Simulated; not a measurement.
# Infrared and Raman lines of Zn₂SeS

Zn₂SeS, trigonal, space group P3m1 (No. 156), with a = 3.879 Å and c = 12.747 Å. Zone-centre modes computed with PBEsol by linear response (a plane-wave cutoff of 420 eV and 9 × 9 × 2 k-points), at the computed lattice constants. Each line is drawn with a width of 8 cm⁻¹, chosen for the plot; the lines are those of transverse modes, and the longitudinal ones of polar modes lie higher.

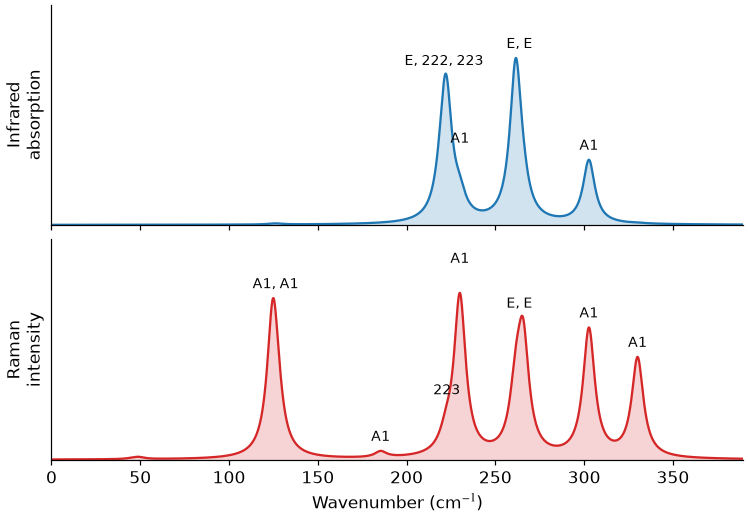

Of the 24 modes at the zone centre three are acoustic. The other 21 lie at 14 frequencies. In the infrared spectrum the E mode at 261.5 cm⁻¹ stands out. In the Raman spectrum the A1 mode at 230.0 cm⁻¹ is the strongest. The crystal lacks a centre of inversion, which lets modes appear in both spectra: 222, 223, 230 and 262 cm⁻¹ among others. The mode at 64 cm⁻¹ has next to no strength in either spectrum.

This is a hypothetical crystal: its structure was drawn up for calculations, not measured.

Run time: 23 min on 8 threads of Arm Neoverse V2, shared host (DFPT phonons and Raman tensors, PBEsol, Zn2SeS, 8 atoms, k-mesh 9×9×2, cutoff 420 eV).
